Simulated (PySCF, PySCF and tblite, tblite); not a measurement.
# C4H6O2: a path driven as a shift of bonds, and NMR exchange

Aim: the barrier and rate of a shift of bonds in C4H6O2 (`C/C(O)=C/C=O`), and what it does to NMR lines.

Programs: PySCF 2.14.0 with density-fitted response routines of our own, and tblite 0.8.0. All values are computed, except where a source is named. Atoms count from 0 throughout.

## 1. The molecule as given

12 atoms, charge 0, multiplicity 1; geometry from: force field or distance geometry start.

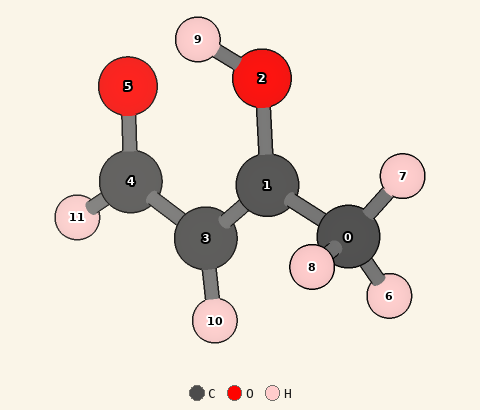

The starting geometry (carbon dark grey, oxygen red, hydrogen pink), atoms numbered.

## 2. GFN2-xTB relaxation, start minimum

The job: settings as JSON, then the geometry in Å.

```
{"job": {"xc": "GFN2-xTB", "basis": "xTB", "kind": "relax"}, "charge": 0, "multiplicity": 1}
C     -1.677300    -0.586600     0.225100
C     -0.290700    -0.023800     0.241600
O      0.042400     0.761100     1.348700
C      0.580200    -0.284700    -0.733700
C      1.915500     0.282300    -0.617700
O      2.154600     0.995800     0.382300
H     -1.704000    -1.629400    -0.087300
H     -2.090000    -0.480300     1.251500
H     -2.317200     0.065200    -0.421200
H      0.424600     1.684300     1.292000
H      0.273300    -0.917700    -1.553300
H      2.689800     0.133000    -1.354100
```

On the command line:

```bash
$ OMP_NUM_THREADS=1 python ens_run.py task.json out
```

One launch serves the whole session.

The program printed:

```text
step      E/eV     max force
  0    -535.76294    3.003
  1    -535.96394    3.003
  2    -536.12724    1.361
  3    -536.30522    1.272
  4    -536.42904    1.334
  5    -536.49757    0.862
  6    -536.58931    0.841
  7    -536.64514    0.974
  8    -536.68385    0.422
  9    -536.70515    0.520
 10    -536.72705    0.687
 11    -536.74821    0.640
 12    -536.76198    0.307
 13    -536.77047    0.272
 14    -536.77795    0.444
 15    -536.78827    0.451
 16    -536.79405    0.229
 17    -536.79766    0.131
 18    -536.80030    0.196
 19    -536.80223    0.196
 20    -536.80333    0.098
 21    -536.80401    0.090
 22    -536.80461    0.118
 23    -536.80513    0.094
 24    -536.80550    0.047
 25    -536.80579    0.043
 26    -536.80611    0.083
 27    -536.80643    0.093
 28    -536.80668    0.062
 29    -536.80686    0.032
 30    -536.80700    0.038
 31    -536.80714    0.051
 32    -536.80726    0.040
 33    -536.80736    0.026
 34    -536.80744    0.037
 35    -536.80751    0.035
 36    -536.80755    0.020
 37    -536.80758    0.015
 38    -536.80762    0.030
 39    -536.80767    0.046
 40    -536.80772    0.042
 41    -536.80775    0.019
 42    -536.80776    0.012
 43    -536.80778    0.017
 44    -536.80780    0.029
 45    -536.80783    0.029
 46    -536.80785    0.016
 47    -536.80787    0.013
 48    -536.80788    0.017
 49    -536.80790    0.018
 50    -536.80791    0.012
 51    -536.80792    0.009
 52    -536.80792    0.010
 53    -536.80793    0.013
 54    -536.80794    0.010
 55    -536.80794    0.005
 56    -536.80794    0.004
 57    -536.80794    0.007
 58    -536.80795    0.009
 59    -536.80795    0.009
 60    -536.80796    0.012
 61    -536.80798    0.020
 62    -536.80801    0.033
 63    -536.80808    0.046
 64    -536.80817    0.053
 65    -536.80832    0.052
 66    -536.80855    0.050
 67    -536.80879    0.062
 68    -536.80904    0.076
 69    -536.80901    0.101
 70    -536.80940    0.062
 71    -536.80951    0.025
 72    -536.80961    0.026
 73    -536.80973    0.054
 74    -536.80984    0.046
 75    -536.81000    0.047
 76    -536.81014    0.056
 77    -536.81027    0.033
 78    -536.81036    0.025
 79    -536.81042    0.043
 80    -536.81049    0.033
 81    -536.81060    0.026
 82    -536.81069    0.025
 83    -536.81075    0.015
 84    -536.81074    0.046
 85    -536.81080    0.015
 86    -536.81082    0.011
 87    -536.81085    0.010
 88    -536.81086    0.010
 89    -536.81087    0.009
 90    -536.81088    0.008
 91    -536.81089    0.008
 92    -536.81089    0.006
 93    -536.81090    0.005
 94    -536.81090    0.005
 95    -536.81090    0.005
 96    -536.81091    0.005
 97    -536.81091    0.006
 98    -536.81092    0.007
 99    -536.81092    0.006
100    -536.81093    0.005
101    -536.81093    0.004
102    -536.81093    0.002
```

Relaxing gained 1.048 eV and moved the atoms by 0.36 Å on average (rms).

## 3. Relaxed scan, to the middle

The job: settings as JSON, then the geometry in Å.

```
{"job": {"xc": "GFN2-xTB", "basis": "xTB", "coordinate": [["d", [9, 2], 1], ["d", [9, 5], -1]], "kind": "drive"}, "charge": 0, "multiplicity": 1}
C     -1.733754    -0.553799     0.232705
C     -0.379902     0.074903     0.244863
O     -0.224529     1.037690     1.132013
C      0.629803    -0.306270    -0.592173
C      1.901566     0.337831    -0.527431
O      2.184366     1.247229     0.249703
H     -1.796355    -1.338547    -0.513471
H     -1.949480    -0.964640     1.217574
H     -2.483762     0.208503     0.028237
H      0.713740     1.379256     1.046160
H      0.478077    -1.094591    -1.307683
H      2.661427    -0.028251    -1.236524
```

The program printed:

```text
point  coordinate     E/eV
  0     -0.517     -536.79499
  1     -0.355     -536.75075
  2     -0.181     -536.69741
  3      0.001     -536.67509
```

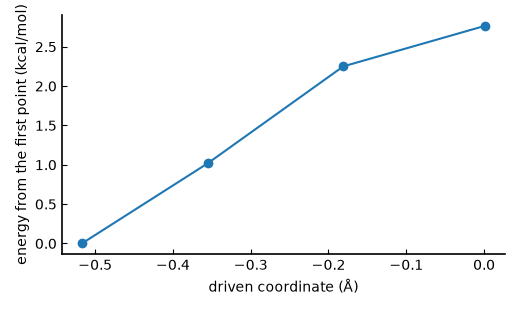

Energy along the scan.

## 4. Relaxed scan, from the middle, back

The job: settings as JSON, then the geometry in Å.

```
{"job": {"xc": "GFN2-xTB", "basis": "xTB", "coordinate": [["d", [9, 2], 1], ["d", [9, 5], -1]], "kind": "drive"}, "charge": 0, "multiplicity": 1}
C     -1.748581    -0.560679     0.228517
C     -0.399891     0.087239     0.260297
O     -0.202681     1.016521     1.106284
C      0.623453    -0.314786    -0.610711
C      1.843994     0.335965    -0.509194
O      2.066269     1.266059     0.325644
H     -1.800813    -1.343612    -0.520146
H     -1.967608    -0.975334     1.211245
H     -2.502648     0.196905     0.021352
H      0.972733     1.341827     0.897132
H      0.469717    -1.097901    -1.330133
H      2.667861     0.050493    -1.166388
```

The program printed:

```text
point  coordinate     E/eV
  0     -0.090     -536.67981
  1     -0.180     -536.69706
  2     -0.269     -536.72264
  3     -0.353     -536.75039
  4     -0.435     -536.77547
  5     -0.516     -536.79492
  6     -0.596     -536.80686
  7     -0.675     -536.81053
```

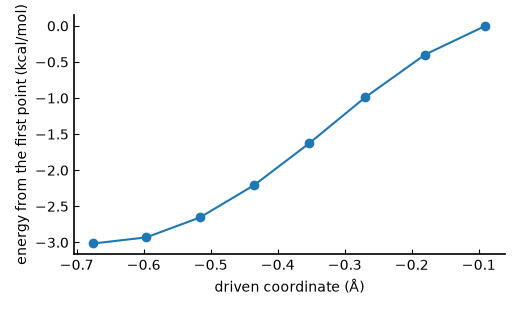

Energy along the scan.

## 5. Relaxed scan, from the middle, on

job is that of step 4.

The program printed:

```text
point  coordinate     E/eV
  0      0.095     -536.68515
  1      0.185     -536.70732
  2      0.272     -536.73632
  3      0.356     -536.76738
  4      0.438     -536.79473
  5      0.518     -536.81645
  6      0.597     -536.82999
  7      0.676     -536.83603
```

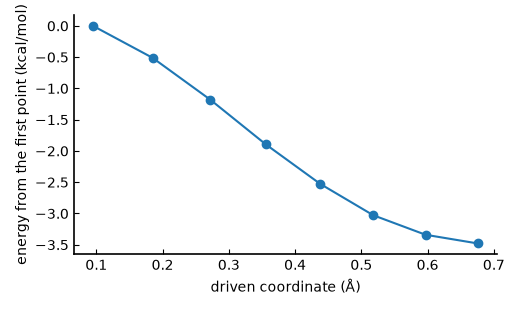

Energy along the scan.

## 6. Nudged elastic band, leg 1

The job: settings as JSON, then the geometry in Å.

```
{"job": {"xc": "GFN2-xTB", "basis": "xTB", "kind": "neb"}, "charge": 0, "multiplicity": 1}
C     -1.729093    -0.562002     0.220386
C     -0.376458     0.069588     0.236796
O     -0.221043     1.022056     1.135056
C      0.632078    -0.299345    -0.607099
C      1.903032     0.346059    -0.537377
O      2.185965     1.246513     0.250028
H     -1.790564    -1.341340    -0.531587
H     -1.943574    -0.980558     1.202274
H     -2.480864     0.200040     0.021456
H      0.716447     1.366236     1.051800
H      0.480351    -1.079338    -1.331646
H      2.662176    -0.010496    -1.252207
```

The program printed:

```text
image   E - E0 / eV
  0       0.0000
  1       0.1359
  2      -0.0078
  3      -0.0276
  4      -0.0366
  5      -0.0473
  6      -0.0521
```

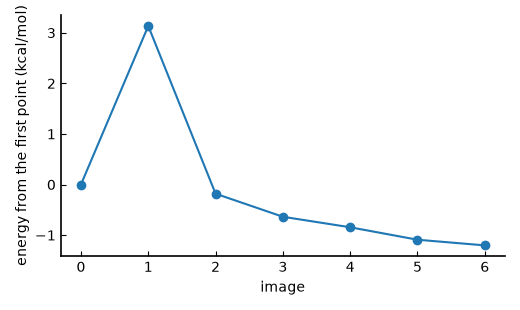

Energy along the band.

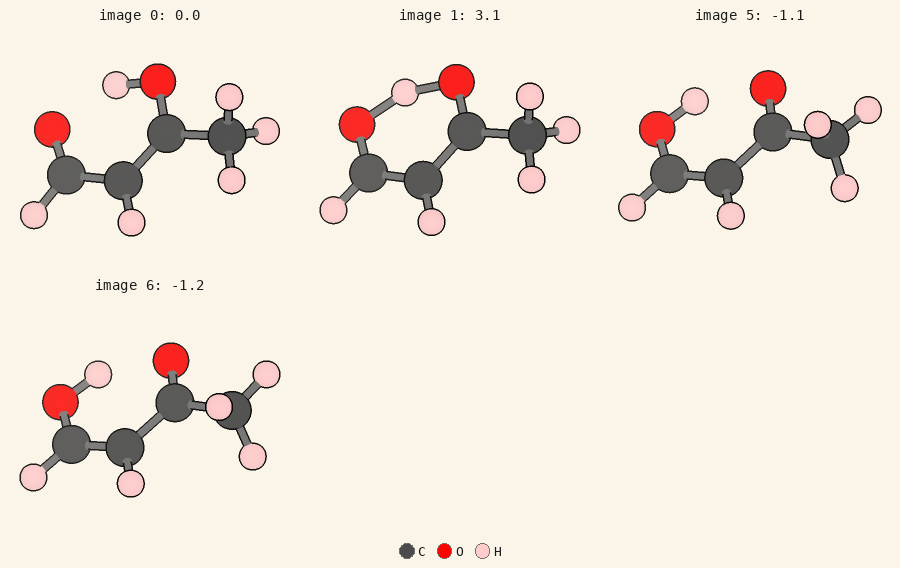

Images along the band, with energies in kcal/mol.

## 7. Saddle search, leg 1

The job: settings as JSON, then the geometry in Å.

```
{"job": {"xc": "GFN2-xTB", "basis": "xTB", "kind": "saddle"}, "charge": 0, "multiplicity": 1}
C     -1.748246    -0.566109     0.235908
C     -0.400175     0.083926     0.269305
O     -0.199767     1.010993     1.120670
C      0.618865    -0.306744    -0.608058
C      1.841917     0.343023    -0.503094
O      2.066414     1.264740     0.336711
H     -1.796099    -1.346446    -0.516446
H     -1.968387    -0.985335     1.216284
H     -2.504310     0.190215     0.030735
H      0.961531     1.334408     0.915342
H      0.464468    -1.084536    -1.332304
H      2.663789     0.061864    -1.165053
```

The program printed:

```text
step      E/eV     max force
  0    -536.67502   0.0405
  1    -536.67512   0.0028
  2    -536.55744   1.5377
  3    -536.67296   0.3735
  4    -536.67768   0.0728
  5    -536.67792   0.0106
  6    -536.67854   0.1819
  7    -536.67847   0.0424
  8    -536.67816   0.0065
  9    -536.67849   0.0148
 10    -536.67881   0.0175
 11    -536.67914   0.0175
 12    -536.67947   0.0171
 13    -536.67990   0.0171
 14    -536.68038   0.0521
 15    -536.68015   0.0065
 16    -536.68046   0.0170
 17    -536.68076   0.0203
 18    -536.68105   0.0112
 19    -536.68138   0.0325
 20    -536.68120   0.0050
 21    -536.68140   0.0105
 22    -536.68158   0.0127
 23    -536.68176   0.0071
 24    -536.68197   0.0204
 25    -536.68216   0.0235
 26    -536.68233   0.0243
 27    -536.68247   0.0238
 28    -536.68263   0.0237
 29    -536.68270   0.0253
 30    -536.68277   0.0133
 31    -536.68280   0.0131
 32    -536.68283   0.0082
 33    -536.68284   0.0041
lowest wavenumbers (cm-1): -1194.2 53.0 152.4 334.3 344.1 490.8
```

Point group Cs; 1 imaginary mode, 1194i cm⁻¹, carried by H9. Steps downhill from it reached both ends.

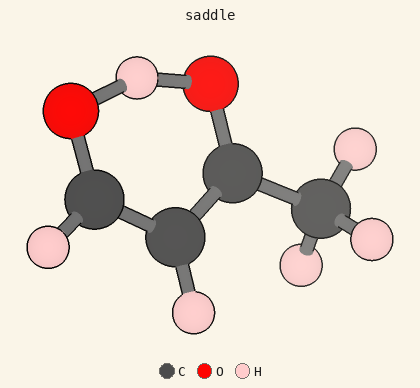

The saddle point.

## 8. DFT refinement, start: PBE0-D3(BJ)/def2-SVP

The job: settings as JSON, then the geometry in Å.

```
{"job": {"xc": "PBE0", "basis": "def2-SVP", "kind": "refine"}, "charge": 0, "multiplicity": 1}
C     -1.733754    -0.553799     0.232705
C     -0.379902     0.074903     0.244863
O     -0.224529     1.037690     1.132013
C      0.629803    -0.306270    -0.592173
C      1.901566     0.337831    -0.527431
O      2.184366     1.247229     0.249703
H     -1.796355    -1.338547    -0.513471
H     -1.949480    -0.964640     1.217574
H     -2.483762     0.208503     0.028237
H      0.713740     1.379256     1.046160
H      0.478077    -1.094591    -1.307683
H      2.661427    -0.028251    -1.236524
```

The program printed:

```text
step      E/eV     max force
  0     -8324.41268   0.6246
  1     -8324.45046   0.1481
  2     -8324.45034   0.1237
  3     -8324.44701   0.2905
  4     -8324.45129   0.0646
  5     -8324.45162   0.0175
  6     -8324.45166   0.0104
```

Run time: 42 s. Hardware: 1 thread of INTEL XEON PLATINUM 8581C at 2.10GHz, shared host; peak memory 0.56 GiB.

Relaxing gained 0.039 eV and moved the atoms by 0.05 Å on average (rms).

**DFT refinement, saddle of leg 1: PBE0-D3(BJ)/def2-SVP**

The job: settings as JSON, then the geometry in Å.

```
{"job": {"xc": "PBE0", "basis": "def2-SVP", "kind": "refine"}, "charge": 0, "multiplicity": 1}
C     -1.748201    -0.557760     0.240904
C     -0.385458     0.059401     0.311423
O     -0.112360     0.828528     1.288701
C      0.568805    -0.205011    -0.679948
C      1.811656     0.400006    -0.554135
O      2.109760     1.169416     0.407863
H     -1.663448    -1.642657     0.229745
H     -2.339884    -0.246288     1.097464
H     -2.245622    -0.250458    -0.677094
H      1.041430     1.162196     1.065154
H      0.344503    -0.852985    -1.506820
H      2.581411     0.217510    -1.307820
```

The program printed:

```text
step      E/eV     max force
  0     -8324.30928   0.7132
  1     -8324.35694   0.2180
  2     -8324.35760   0.1907
  3     -8324.35746   0.2123
  4     -8324.36178   0.2222
  5     -8324.36381   0.2494
  6     -8324.36748   0.0898
  7     -8324.36766   0.3134
  8     -8324.36920   0.0611
  9     -8324.37108   0.0951
 10     -8324.37289   0.1455
 11     -8324.37289   0.3147
 12     -8324.37354   0.0672
 13     -8324.37373   0.0921
 14     -8324.37438   0.0899
 15     -8324.37491   0.1960
 16     -8324.37496   0.0220
 17     -8324.37514   0.0803
 18     -8324.37526   0.0480
 19     -8324.37557   0.0501
 20     -8324.37579   0.0699
 21     -8324.37599   0.0988
 22     -8324.37631   0.0684
 23     -8324.37653   0.0676
 24     -8324.37699   0.0752
```

Run time: 2.5 min. Hardware: 1 thread of INTEL XEON PLATINUM 8581C at 2.10GHz, shared host; peak memory 0.56 GiB.

Why it failed: The run ended before it met its thresholds. Numbers from the part that failed are no properties of the molecule.

## 9. Shieldings, start: CAM-B3LYP/pcSseg-1

The job: settings as JSON, then the geometry in Å.

```
{"job": {"kind": "nmr", "xc": "CAM-B3LYP", "basis": "pcSseg-1", "pop": false}, "charge": 0, "multiplicity": 1}
C     -1.733754    -0.553799     0.232705
C     -0.379902     0.074903     0.244863
O     -0.224529     1.037690     1.132013
C      0.629803    -0.306270    -0.592173
C      1.901566     0.337831    -0.527431
O      2.184366     1.247229     0.249703
H     -1.796355    -1.338547    -0.513471
H     -1.949480    -0.964640     1.217574
H     -2.483762     0.208503     0.028237
H      0.713740     1.379256     1.046160
H      0.478077    -1.094591    -1.307683
H      2.661427    -0.028251    -1.236524
```

The program printed:

```text
coarse grid: 10240 points
cycle   1  E = -306.0769481771  dE =  1.115e+00  |g| = 9.448e-01  |ddm| = 3.040e+00
cycle   2  E = -305.8458069594  dE =  2.311e-01  |g| = 1.492e+00  |ddm| = 1.877e+00
cycle   3  E = -306.2434337437  dE = -3.976e-01  |g| = 1.486e-01  |ddm| = 1.331e+00
cycle   4  E = -306.2472846413  dE = -3.851e-03  |g| = 6.832e-02  |ddm| = 1.402e-01
cycle   5  E = -306.2480642398  dE = -7.796e-04  |g| = 1.831e-02  |ddm| = 5.197e-02
cycle   6  E = -306.2481329583  dE = -6.872e-05  |g| = 6.318e-03  |ddm| = 1.899e-02
cycle   7  E = -306.2481425331  dE = -9.575e-06  |g| = 1.734e-03  |ddm| = 7.036e-03
final grid: 99480 points
cycle   8  E = -306.3155753920  dE = -2.632e-05  |g| = 4.793e-03  |ddm| = 1.373e-02
cycle   9  E = -306.3155714882  dE =  3.904e-06  |g| = 6.883e-03  |ddm| = 7.697e-03
cycle  10  E = -306.3155801588  dE = -8.671e-06  |g| = 7.418e-04  |ddm| = 5.033e-03
cycle  11  E = -306.3155802807  dE = -1.219e-07  |g| = 2.452e-04  |ddm| = 6.690e-04
cycle  12  E = -306.3155803009  dE = -2.021e-08  |g| = 1.206e-04  |ddm| = 3.927e-04
cycle  13  E = -306.3155803049  dE = -4.041e-09  |g| = 4.721e-05  |ddm| = 1.265e-04
cycle  14  E = -306.3155803057  dE = -7.810e-10  |g| = 1.163e-05  |ddm| = 8.629e-05
converged SCF energy = -306.3155803057

GIAO shielding tensors (ppm)
atom      isotropic    diamagn.    paramagn.     s11        s22        s33       span
  0 C      160.733     246.987     -86.254    142.084    151.799    188.316     46.232
  1 C       -9.622     252.490    -262.112   -116.090    -17.437    104.661    220.751
  2 O      143.688     395.591    -251.903    -13.687    146.059    298.690    312.377
  3 C       78.875     261.162    -182.287    -29.863    123.875    142.613    172.476
  4 C      -17.098     245.180    -262.278   -113.114    -36.999     98.818    211.932
  5 O     -179.773     405.790    -585.562   -592.584   -319.215    372.481    965.065
  6 H       30.124      29.958       0.166     26.176     29.325     34.872      8.696
  7 H       29.520      28.223       1.297     26.108     27.687     34.765      8.657
  8 H       29.515      28.217       1.297     26.112     27.669     34.763      8.650
  9 H       17.150      31.231     -14.081      5.415     15.353     30.682     25.267
 10 H       26.466      34.428      -7.962     23.814     25.746     29.839      6.025
 11 H       22.428      27.395      -4.967     19.932     22.496     24.856      4.925
```

Run time: 12 s. Hardware: 1 thread of INTEL XEON PLATINUM 8581C at 2.10GHz, shared host; peak memory 0.7 GiB.

In short: HOMO -8.49 eV, LUMO -0.34 eV; dipole 3.16 D.

## 10. Shieldings, saddle of leg 1: CAM-B3LYP/pcSseg-1

The job: settings as JSON, then the geometry in Å.

```
{"job": {"kind": "nmr", "xc": "CAM-B3LYP", "basis": "pcSseg-1", "pop": false}, "charge": 0, "multiplicity": 1}
C     -1.748201    -0.557760     0.240904
C     -0.385458     0.059401     0.311423
O     -0.112360     0.828528     1.288701
C      0.568805    -0.205011    -0.679948
C      1.811656     0.400006    -0.554135
O      2.109760     1.169416     0.407863
H     -1.663448    -1.642657     0.229745
H     -2.339884    -0.246288     1.097464
H     -2.245622    -0.250458    -0.677094
H      1.041430     1.162196     1.065154
H      0.344503    -0.852985    -1.506820
H      2.581411     0.217510    -1.307820
```

The program printed:

```text
coarse grid: 10240 points
cycle   1  E = -306.0816243940  dE =  1.130e+00  |g| = 9.174e-01  |ddm| = 3.021e+00
cycle   2  E = -305.8959009426  dE =  1.857e-01  |g| = 1.398e+00  |ddm| = 1.605e+00
cycle   3  E = -306.2368236068  dE = -3.409e-01  |g| = 1.186e-01  |ddm| = 1.096e+00
cycle   4  E = -306.2397812173  dE = -2.958e-03  |g| = 4.507e-02  |ddm| = 1.138e-01
cycle   5  E = -306.2402198205  dE = -4.386e-04  |g| = 1.088e-02  |ddm| = 4.309e-02
cycle   6  E = -306.2402390935  dE = -1.927e-05  |g| = 5.972e-03  |ddm| = 1.219e-02
cycle   7  E = -306.2402452461  dE = -6.153e-06  |g| = 1.365e-03  |ddm| = 4.609e-03
final grid: 99480 points
cycle   8  E = -306.3106657966  dE = -2.900e-05  |g| = 4.725e-03  |ddm| = 1.522e-02
cycle   9  E = -306.3106621603  dE =  3.636e-06  |g| = 6.555e-03  |ddm| = 6.436e-03
cycle  10  E = -306.3106699086  dE = -7.748e-06  |g| = 6.175e-04  |ddm| = 4.585e-03
cycle  11  E = -306.3106699760  dE = -6.746e-08  |g| = 1.550e-04  |ddm| = 4.681e-04
cycle  12  E = -306.3106699817  dE = -5.683e-09  |g| = 6.416e-05  |ddm| = 1.650e-04
cycle  13  E = -306.3106699825  dE = -7.666e-10  |g| = 2.172e-05  |ddm| = 6.953e-05
converged SCF energy = -306.3106699825

GIAO shielding tensors (ppm)
atom      isotropic    diamagn.    paramagn.     s11        s22        s33       span
  0 C      158.082     248.406     -90.325    135.995    148.335    189.915     53.919
  1 C      -26.628     251.089    -277.717   -122.498    -62.157    104.771    227.269
  2 O        4.151     400.849    -396.698   -167.563   -114.505    294.521    462.083
  3 C       81.730     260.817    -179.088    -34.094    122.034    157.249    191.343
  4 C      -12.301     247.465    -259.766   -116.836    -23.927    103.861    220.696
  5 O       13.673     402.447    -388.774   -167.091   -144.853    352.964    520.056
  6 H       29.405      29.190       0.215     25.982     28.377     33.857      7.875
  7 H       29.783      28.690       1.093     26.115     28.533     34.702      8.587
  8 H       29.392      29.134       0.258     25.992     28.324     33.859      7.867
  9 H        8.579      24.220     -15.641     -6.925      4.690     27.972     34.897
 10 H       26.360      34.344      -7.984     23.706     25.841     29.534      5.828
 11 H       23.107      28.093      -4.986     20.482     23.398     25.441      4.958
```

Run time: 15 s. Hardware: 1 thread of INTEL XEON PLATINUM 8581C at 2.10GHz, shared host; peak memory 0.66 GiB.

This run: HOMO -8.38 eV, LUMO -0.30 eV; dipole 3.18 D.

Orbitals, density, ELF and potential are computed afterwards from the orbital file.

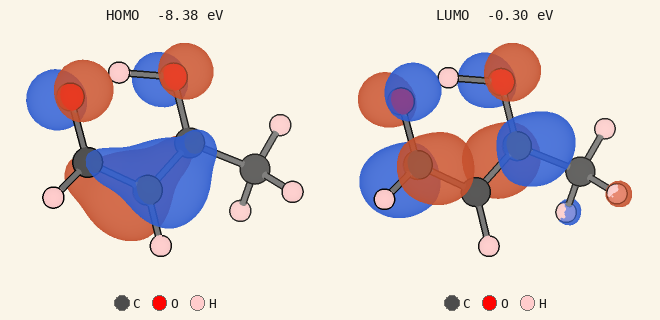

CAM-B3LYP/pcSseg-1 orbitals near the gap, drawn at the value that encloses 70 % of each; the two colours are the two signs.

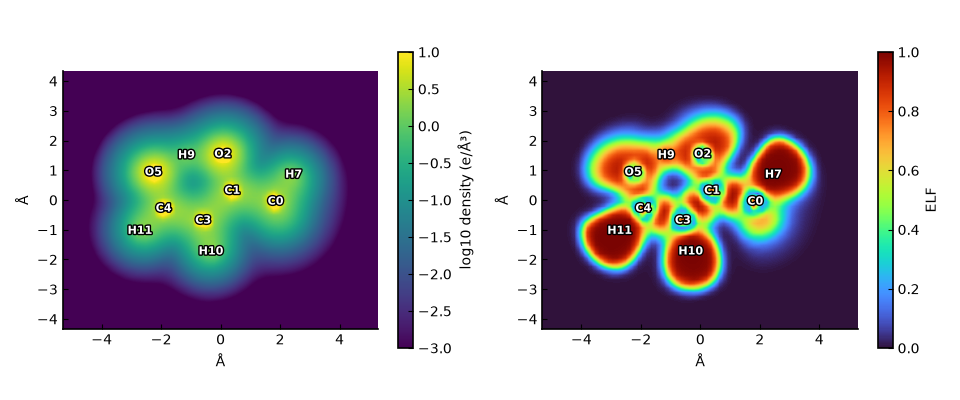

Density (left) and ELF (right) in a plane through or near 10 of the atoms.

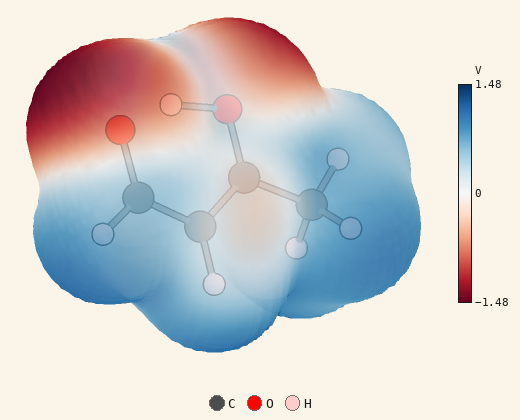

The potential that a unit positive charge feels on the 0.002 e/bohr³ surface, from -1.48 V near O5 to 1.09 V near H11.

(Continued in part 2 of 3.)

Hardware used for the timed runs behind this: one thread of Intel Xeon Platinum 8581C. The machines were shared with other jobs.
